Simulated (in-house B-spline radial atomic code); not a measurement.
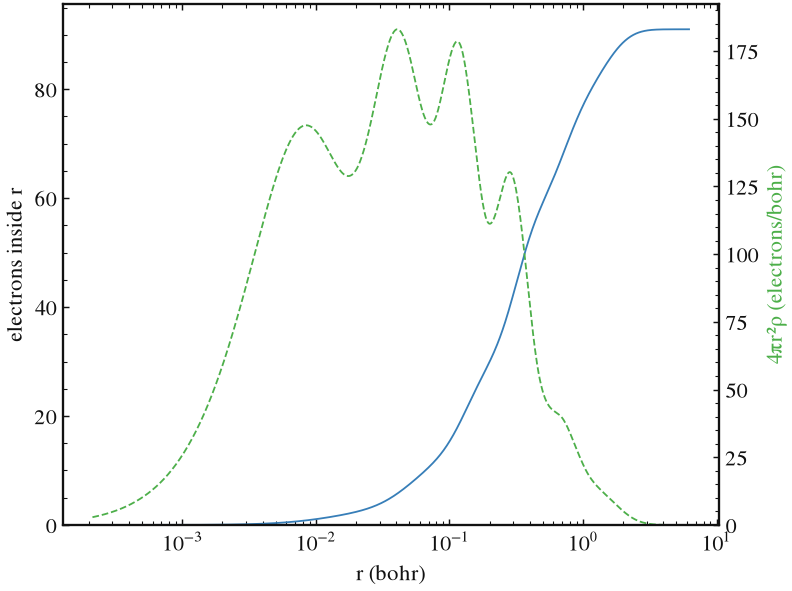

The plutonium ion Pu³⁺; electrons: [Rn] 5f5 (open shells shared over both j by 2j + 1). Method: Dirac-Hartree-Fock, average of configuration, Fermi nucleus, basis-set limit; computed with an in-house B-spline radial code.

The plot shows the number of electrons inside radius r (solid) and the radial density 4πr²ρ (dashed).

What does the plot show?

The count levels off at 91 electrons. Half of them lie within 0.326 bohr, 90 % within 1.28 bohr and 99 % within 2.43 bohr. The radial density has minima at 0.018, 0.072 and 0.20 bohr, where the count stands at 2.1, 10.9 and 30.0; these part the shells that the density resolves.

Timing: a run of the calculation behind this took 2.2 s of wall time on one thread (processor not recorded).
